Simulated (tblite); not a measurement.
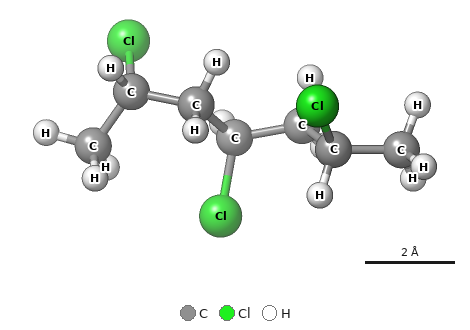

The structure as given in the input (ball-and-stick view, seen at a tilt).

**Geometry relaxation, with input and output: C₇H₁₃Cl₃ (part 1 of 2)**

- system: C₇H₁₃Cl₃
- method: GFN2-xTB geometry optimisation, gas phase (tblite 0.8.0)

### Log
```
step      E/eV     max force
  0    -960.33064    0.672
  1    -960.35663    0.299
  2    -960.36612    0.183
  3    -960.37210    0.159
  4    -960.37702    0.174
  5    -960.38133    0.142
  6    -960.38473    0.124
  7    -960.38778    0.139
  8    -960.39112    0.124
  9    -960.39436    0.119
 10    -960.39706    0.117
 11    -960.39952    0.116
 12    -960.40226    0.137
 13    -960.40502    0.109
 14    -960.40686    0.074
 15    -960.40770    0.062
 16    -960.40823    0.054
 17    -960.40886    0.056
 18    -960.40952    0.050
 19    -960.41010    0.048
 20    -960.41057    0.042
 21    -960.41107    0.053
 22    -960.41158    0.048
 23    -960.41195    0.033
 24    -960.41195    0.033
 25    -960.41207    0.025
 26    -960.41223    0.017
 27    -960.41228    0.020
 28    -960.41242    0.020
 29    -960.41250    0.022
 30    -960.41258    0.021
 31    -960.41266    0.022
 32    -960.41276    0.025
 33    -960.41287    0.026
 34    -960.41297    0.022
 35    -960.41305    0.017
 36    -960.41313    0.020
 37    -960.41322    0.024
 38    -960.41332    0.030
 39    -960.41343    0.029
 40    -960.41358    0.027
 41    -960.41376    0.030
 42    -960.41397    0.034
 43    -960.41417    0.031
 44    -960.41436    0.031
 45    -960.41452    0.032
 46    -960.41468    0.033
 47    -960.41482    0.029
 48    -960.41496    0.037
 49    -960.41507    0.032
 50    -960.41516    0.016
 51    -960.41523    0.016
 52    -960.41529    0.018
 53    -960.41534    0.024
 54    -960.41540    0.021
 55    -960.41545    0.014
 56    -960.41549    0.013
 57    -960.41552    0.013
 58    -960.41555    0.013
 59    -960.41557    0.013
 60    -960.41561    0.015
 61    -960.41564    0.015
 62    -960.41569    0.016
 63    -960.41575    0.016
 64    -960.41581    0.019
 65    -960.41589    0.027
 66    -960.41598    0.026
 67    -960.41607    0.020
 68    -960.41616    0.018
 69    -960.41624    0.020
 70    -960.41630    0.019
 71    -960.41636    0.015
 72    -960.41640    0.013
 73    -960.41644    0.016
 74    -960.41647    0.015
 75    -960.41649    0.012
 76    -960.41651    0.009
 77    -960.41653    0.008
 78    -960.41654    0.010
 79    -960.41656    0.011
 80    -960.41659    0.011
 81    -960.41662    0.013
 82    -960.41665    0.014
 83    -960.41670    0.015
 84    -960.41675    0.019
 85    -960.41679    0.016
 86    -960.41684    0.015
 87    -960.41689    0.015
 88    -960.41694    0.014
 89    -960.41698    0.014
 90    -960.41701    0.014
 91    -960.41703    0.010
 92    -960.41705    0.011
 93    -960.41707    0.013
 94    -960.41709    0.008
 95    -960.41711    0.011
 96    -960.41713    0.011
 97    -960.41716    0.017
 98    -960.41719    0.016
 99    -960.41721    0.009
100    -960.41723    0.008
101    -960.41723    0.007
102    -960.41724    0.006
103    -960.41725    0.007
104    -960.41726    0.006
105    -960.41726    0.005
106    -960.41727    0.005
107    -960.41727    0.004
```

### Trajectory as extended XYZ (Å, eV, eV/Å), 12 frames, from step=0 to step=107
```
23
Properties=species:S:1:pos:R:3:forces:R:3 step=0 energy=-960.33064
C     3.6472   -0.1849   -0.0385   -0.2620   0.1840  -0.0540
C     2.1841   -0.0431    0.4139    0.4550  -0.4850  -0.0990
Cl    2.0091    1.5540    1.1935   -0.1410   0.0610  -0.0390
C     1.2242   -0.2228   -0.7705   -0.1660  -0.1310   0.3350
C    -0.2654   -0.4899   -0.4421    0.0960   0.4800  -0.3850
Cl   -0.4235   -1.9777    0.5397    0.1030   0.1120   0.0680
C    -0.9911    0.6971    0.2057    0.1100  -0.0950   0.5150
C    -2.5090    0.7819    0.0140   -0.1230  -0.3500   0.3510
C    -3.3091   -0.4068    0.5400   -0.4600   0.2550   0.2510
Cl   -2.9154    1.0333   -1.7153    0.1180  -0.0410  -0.0270
H     4.3295   -0.0580    0.7991   -0.0940   0.0670   0.0110
H     3.8848    0.5599   -0.7994   -0.0250  -0.0590   0.0850
H     3.8123   -1.1731   -0.4552   -0.0450  -0.0820  -0.0440
H     2.0104   -0.7925    1.2009   -0.2370   0.1780  -0.1900
H     1.2971    0.6444   -1.4314   -0.1150   0.0260   0.1080
H     1.5737   -1.0859   -1.3423    0.0660  -0.0290   0.0670
H    -0.7449   -0.7253   -1.3993   -0.0950   0.0320   0.0630
H    -0.5754    1.6224   -0.1895    0.1550   0.0040  -0.1250
H    -0.7888    0.7050    1.2936   -0.0980  -0.0750  -0.3920
H    -2.8608    1.6807    0.5306    0.0700   0.0540  -0.0810
H    -3.0633   -0.6024    1.5880    0.0990   0.0660  -0.2210
H    -4.3889   -0.1848    0.5020    0.4300  -0.0230  -0.0700
H    -3.1416   -1.3046   -0.0348    0.1590  -0.1500  -0.1290
23
Properties=species:S:1:pos:R:3:forces:R:3 step=9 energy=-960.39436
C     3.6226   -0.1905   -0.0415    0.0040  -0.0080   0.0130
C     2.1703   -0.0670    0.4073    0.0350  -0.0280  -0.0550
Cl    1.9674    1.5463    1.1660   -0.0200   0.0240   0.0310
C     1.2125   -0.2273   -0.7725    0.0390   0.0080   0.0040
C    -0.2679   -0.4674   -0.4549    0.0210   0.1040  -0.0110
Cl   -0.3961   -1.9380    0.5600   -0.0340  -0.0650  -0.0110
C    -0.9748    0.7025    0.2241   -0.0330   0.0340  -0.0150
C    -2.4926    0.7735    0.0328    0.0060  -0.0500   0.0930
C    -3.2965   -0.4092    0.5459    0.0380  -0.0480  -0.0090
Cl   -2.8594    0.9997   -1.7123    0.0330   0.0040  -0.0430
H     4.2966   -0.0432    0.8004   -0.0540  -0.0230  -0.0040
H     3.8616    0.5564   -0.7976   -0.0830  -0.0170   0.0280
H     3.8075   -1.1783   -0.4638   -0.0570   0.0430   0.0640
H     1.9450   -0.7980    1.1887    0.0030   0.0260  -0.0280
H     1.2868    0.6601   -1.4075   -0.0100  -0.1000  -0.0410
H     1.5709   -1.0958   -1.3330   -0.0480   0.0750  -0.0790
H    -0.7760   -0.6908   -1.3981   -0.0230  -0.0710   0.0370
H    -0.5594    1.6235   -0.1916    0.0450  -0.0010   0.0780
H    -0.7724    0.6841    1.2960    0.0300   0.0450   0.0020
H    -2.8445    1.6872    0.5230    0.0120   0.0000  -0.0450
H    -3.0418   -0.6087    1.5855    0.0070   0.0300  -0.0350
H    -4.3603   -0.1854    0.4832    0.0400  -0.0170   0.0070
H    -3.1043   -1.3068   -0.0374    0.0500   0.0350   0.0170
23
Properties=species:S:1:pos:R:3:forces:R:3 step=19 energy=-960.41010
C     3.5958   -0.1919   -0.0337    0.0070  -0.0060   0.0020
C     2.1435   -0.0697    0.3953    0.0120   0.0310   0.0010
Cl    1.9385    1.5428    1.1638   -0.0040   0.0030  -0.0080
C     1.1997   -0.2263   -0.7946    0.0050   0.0080   0.0360
C    -0.2719   -0.4600   -0.4516   -0.0110   0.0100   0.0020
Cl   -0.3950   -1.9390    0.5590    0.0120  -0.0200   0.0110
C    -0.9562    0.7143    0.2429   -0.0400  -0.0030  -0.0200
C    -2.4698    0.7786    0.0378   -0.0190   0.0040  -0.0070
C    -3.2610   -0.4131    0.5451    0.0220  -0.0110  -0.0030
Cl   -2.8059    0.9822   -1.7193   -0.0040   0.0190  -0.0250
H     4.2605   -0.0370    0.8128   -0.0170  -0.0150  -0.0010
H     3.8263    0.5530   -0.7928    0.0100  -0.0310  -0.0040
H     3.7760   -1.1842   -0.4424    0.0170   0.0150   0.0070
H     1.9061   -0.7984    1.1748   -0.0050   0.0060  -0.0390
H     1.2708    0.6576   -1.4343   -0.0130  -0.0440   0.0150
H     1.5497   -1.0888   -1.3697   -0.0120   0.0400   0.0140
H    -0.8043   -0.6958   -1.3772   -0.0170   0.0180  -0.0070
H    -0.5293    1.6372   -0.1569    0.0050  -0.0260   0.0200
H    -0.7532    0.6907    1.3153   -0.0060  -0.0150  -0.0200
H    -2.8420    1.6956    0.5036    0.0130   0.0000   0.0110
H    -3.0130   -0.6034    1.5868    0.0020   0.0200   0.0090
H    -4.3272   -0.2099    0.4697    0.0160  -0.0100   0.0030
H    -3.0427   -1.3076   -0.0318    0.0280   0.0070   0.0030
23
Properties=species:S:1:pos:R:3:forces:R:3 step=29 energy=-960.41250
C     3.5934   -0.1937   -0.0325   -0.0070  -0.0050   0.0040
C     2.1398   -0.0643    0.3917    0.0040   0.0030  -0.0010
Cl    1.9355    1.5479    1.1612    0.0080  -0.0100  -0.0140
C     1.1937   -0.2228   -0.7955   -0.0010  -0.0050   0.0090
C    -0.2765   -0.4612   -0.4506   -0.0010   0.0010  -0.0030
Cl   -0.3913   -1.9438    0.5580    0.0060   0.0000   0.0000
C    -0.9592    0.7127    0.2445   -0.0040  -0.0030  -0.0010
C    -2.4702    0.7830    0.0342   -0.0090   0.0080  -0.0030
C    -3.2512   -0.4133    0.5435    0.0050   0.0010   0.0040
Cl   -2.8041    0.9920   -1.7232   -0.0040   0.0060  -0.0030
H     4.2522   -0.0393    0.8185    0.0000   0.0080  -0.0070
H     3.8315    0.5436   -0.7963    0.0080  -0.0090   0.0090
H     3.7753   -1.1882   -0.4343   -0.0070  -0.0030   0.0040
H     1.8997   -0.7956    1.1676   -0.0030   0.0170  -0.0070
H     1.2583    0.6579   -1.4386    0.0030  -0.0080   0.0080
H     1.5444   -1.0843   -1.3696    0.0040   0.0070  -0.0080
H    -0.8123   -0.6943   -1.3750    0.0000   0.0010  -0.0060
H    -0.5228    1.6335   -0.1477   -0.0020  -0.0010   0.0110
H    -0.7616    0.6814    1.3173   -0.0030  -0.0020  -0.0030
H    -2.8412    1.6986    0.5027   -0.0050   0.0080   0.0100
H    -3.0034   -0.5901    1.5877   -0.0030   0.0010   0.0070
H    -4.3197   -0.2253    0.4655    0.0100  -0.0120  -0.0150
H    -3.0148   -1.3073   -0.0266   -0.0010  -0.0020   0.0070
23
Properties=species:S:1:pos:R:3:forces:R:3 step=38 energy=-960.41332
C     3.5944   -0.2001   -0.0310   -0.0110  -0.0010   0.0060
C     2.1404   -0.0626    0.3900   -0.0010   0.0200  -0.0040
Cl    1.9428    1.5580    1.1442    0.0020  -0.0110  -0.0020
C     1.1944   -0.2212   -0.7978   -0.0030   0.0070   0.0090
C    -0.2768   -0.4600   -0.4539    0.0040   0.0000   0.0050
Cl   -0.3862   -1.9434    0.5563   -0.0020   0.0060  -0.0150
C    -0.9622    0.7116    0.2446    0.0060  -0.0070   0.0040
C    -2.4737    0.7852    0.0359    0.0010  -0.0010  -0.0090
C    -3.2502   -0.4147    0.5434    0.0020  -0.0030  -0.0010
Cl   -2.8133    1.0029   -1.7191    0.0070  -0.0040  -0.0030
H     4.2525   -0.0399    0.8194   -0.0030  -0.0100  -0.0010
H     3.8379    0.5321   -0.7981   -0.0060  -0.0170   0.0010
H     3.7727   -1.1981   -0.4259    0.0000   0.0030   0.0070
H     1.8948   -0.7856    1.1724    0.0050   0.0200  -0.0220
H     1.2600    0.6625   -1.4365   -0.0040  -0.0080  -0.0060
H     1.5458   -1.0799   -1.3764   -0.0050   0.0120   0.0090
H    -0.8110   -0.6947   -1.3792   -0.0030   0.0070   0.0110
H    -0.5241    1.6356   -0.1379    0.0000  -0.0080   0.0000
H    -0.7691    0.6716    1.3179    0.0120   0.0060   0.0020
H    -2.8439    1.6989    0.5097    0.0010  -0.0060   0.0060
H    -3.0117   -0.5814    1.5915   -0.0130  -0.0020   0.0060
H    -4.3195   -0.2394    0.4502    0.0060   0.0020  -0.0030
H    -2.9988   -1.3104   -0.0171    0.0040  -0.0040  -0.0010
23
Properties=species:S:1:pos:R:3:forces:R:3 step=48 energy=-960.41496
C     3.5919   -0.2167   -0.0274   -0.0130   0.0030   0.0080
C     2.1386   -0.0414    0.3813   -0.0140   0.0010  -0.0020
Cl    1.9628    1.5919    1.1133    0.0050  -0.0140  -0.0190
C     1.1924   -0.2053   -0.8058   -0.0070  -0.0080   0.0010
C    -0.2761   -0.4534   -0.4573    0.0060  -0.0090   0.0040
Cl   -0.3751   -1.9497    0.5374    0.0070   0.0300  -0.0200
C    -0.9616    0.7096    0.2546    0.0130  -0.0070   0.0010
C    -2.4732    0.7818    0.0461    0.0100  -0.0010  -0.0010
C    -3.2471   -0.4242    0.5421   -0.0080   0.0010  -0.0010
Cl   -2.8119    1.0154   -1.7078    0.0110  -0.0070   0.0120
H     4.2465   -0.0499    0.8244    0.0050   0.0040  -0.0020
H     3.8555    0.4900   -0.8113   -0.0040  -0.0100   0.0030
H     3.7535   -1.2283   -0.3941   -0.0080   0.0090   0.0000
H     1.8777   -0.7491    1.1720   -0.0040   0.0100   0.0020
H     1.2499    0.6752   -1.4500    0.0060  -0.0070   0.0150
H     1.5471   -1.0644   -1.3811   -0.0020   0.0050  -0.0070
H    -0.8153   -0.6798   -1.3819    0.0070   0.0000   0.0100
H    -0.5238    1.6361   -0.1216   -0.0080   0.0040   0.0040
H    -0.7655    0.6614    1.3272    0.0050  -0.0010  -0.0010
H    -2.8469    1.6889    0.5295    0.0000   0.0010  -0.0060
H    -3.0490   -0.5685    1.6020    0.0000  -0.0100  -0.0020
H    -4.3141   -0.2681    0.4039   -0.0130   0.0050   0.0060
H    -2.9608   -1.3247    0.0071    0.0050   0.0010  -0.0040
```

Timing: the GFN2-xTB geometry optimisation behind this (23 atoms in its input) needed 0.98 s on one thread of Arm Neoverse V2. The host was shared with other jobs, which can slow a run.
